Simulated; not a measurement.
C₄H₈O₃ (SMILES COC(=O)C(C)O)

The calculation's input:

```
crystal:
  periodic: [false, false, false]
  atoms:
    - {symbol: C, position_ang: [0.184654, -0.413912, -2.433948]}
    - {symbol: O, position_ang: [0.523850, 0.018476, -1.117281]}
    - {symbol: C, position_ang: [-0.501095, 0.214410, -0.297213]}
    - {symbol: O, position_ang: [-1.656086, 0.053804, -0.602643]}
    - {symbol: C, position_ang: [-0.073875, 0.668286, 1.082242]}
    - {symbol: C, position_ang: [0.807247, -0.368865, 1.760315]}
    - {symbol: O, position_ang: [-1.212632, 0.936243, 1.848447]}
    - {symbol: H, position_ang: [-0.452807, 0.322658, -2.924404]}
    - {symbol: H, position_ang: [-0.340054, -1.369373, -2.397989]}
    - {symbol: H, position_ang: [1.128406, -0.516292, -2.964175]}
    - {symbol: H, position_ang: [0.505088, 1.593070, 0.945172]}
    - {symbol: H, position_ang: [0.271202, -1.315385, 1.857649]}
    - {symbol: H, position_ang: [1.726655, -0.532478, 1.196625]}
    - {symbol: H, position_ang: [1.061965, -0.016751, 2.760482]}
    - {symbol: H, position_ang: [-1.972518, 0.726118, 1.286731]}
basis:
  gaussian: {orbitals: def2-TZVPP}
hamiltonian: {xc: pbe0, dispersion: d4}
output: {orbitals: {seedname: orbitals}}
```

Launched as:

```sh
dft run in.yaml --threads 4 --pin off --events-out ev --progress --plain --max-ram 11315MiB
```

Geometry: PBE0-D4/def2-TZVP.

Theory: RKS PBE0-D4/def2-TZVPP.

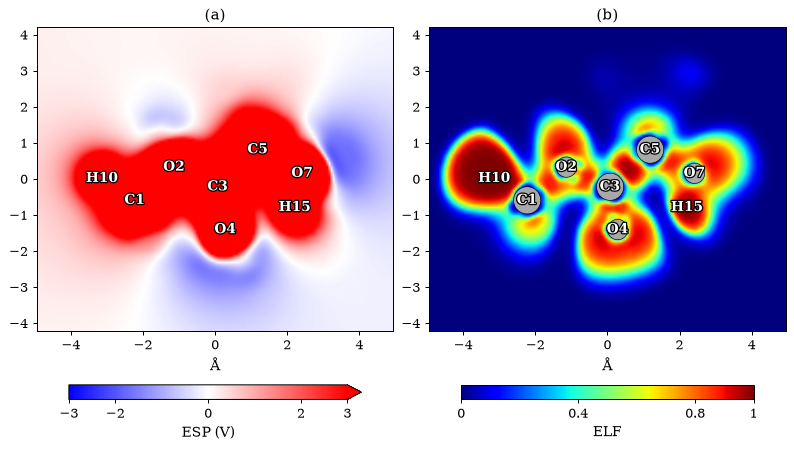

Figure 1. (a) electrostatic potential; (b) ELF on the plane of atoms O4, C3 and C5. Grey discs cover the atomic cores in the ELF map.

> What do the fields say about this system?

The plane passes through C, O and H nuclei.
C–O (1.21 Å): the ELF peaks at about 0.85 between the atoms: a short, multiple covalent bond.
C–C (1.51 Å): the ELF peaks at about 1 between the atoms, as expected for a shared electron pair.
O–H (0.97 Å): the ELF climbs to about 1 towards the hydrogen, as it does in any bond to H (an ordinary covalent bond to hydrogen).
C–O (1.33 Å): the ELF peaks at about 0.90 between the atoms, as expected for a polar covalent bond.
C–H (1.09 Å): the ELF climbs to about 1 towards the hydrogen: an ordinary covalent bond to hydrogen.
The ELF also peaks beside O4, O7 and O2, away from the bonds: lone-pair regions.
In this plane, outside the dense part of the molecule, the potential is most negative (−1.9 V) near O7.

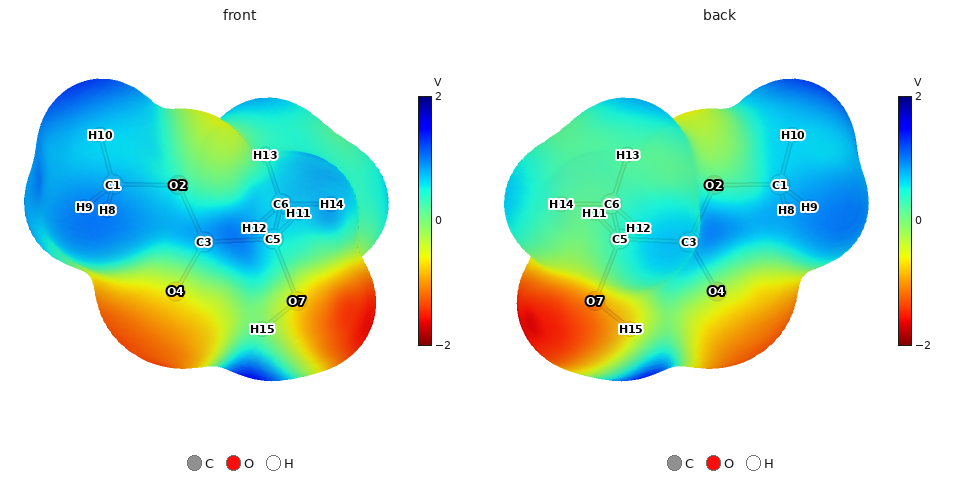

Figure 2. The molecular electrostatic potential painted on the density surface at 0.002 e/bohr³, seen from the front and from behind; red is negative and blue positive.

> Which sites attract a positive test charge, and which a negative one?

A positive charge is drawn to the negative regions and a negative charge to the positive ones. The most negative region (about −1.6 V) lies over O7, the most positive (about +1.4 V) over H15. O7 is a likely acceptor of a hydrogen bond.

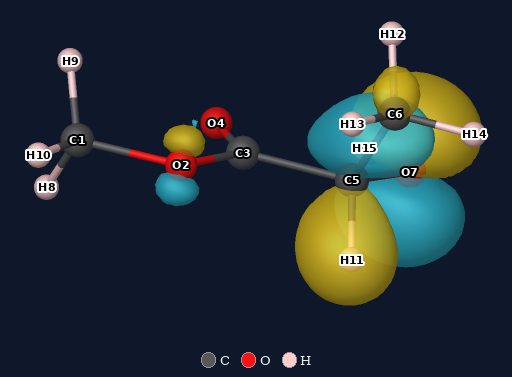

Figure 3. The HOMO at ±0.15 Å⁻³ᐟ² (yellow and cyan are the two phases), seen from one side.

> What is the character of this orbital?

It lies mainly on O7 (about 60 %), C5 (about 10 %), C6 (about 10 %) and H11 (about 5 %). Its energy is −7.95 eV.

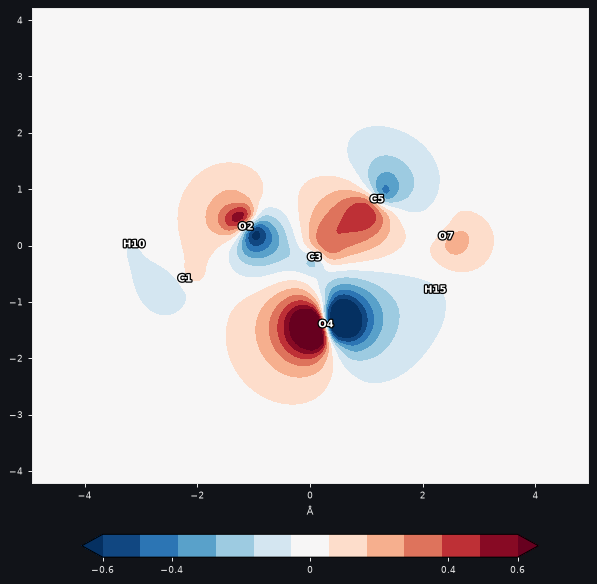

Figure 4. The HOMO−1 on the plane of atoms O2, C3 and O4 (values in Å⁻³ᐟ²; the overall sign is arbitrary).

> Describe this orbital and give its energy.

By Hirshfeld shares it lies mainly on O4 (about 55 %), C3 (about 10 %), C5 (about 10 %) and O2 (about 10 %). Its energy is −8.48 eV.

Time and hardware: the PBE0-D4/def2-TZVPP single point behind this (15 atoms in its input) took 6 s on 4 threads of Arm Neoverse V2. The host was shared with other jobs. The program was a development build.
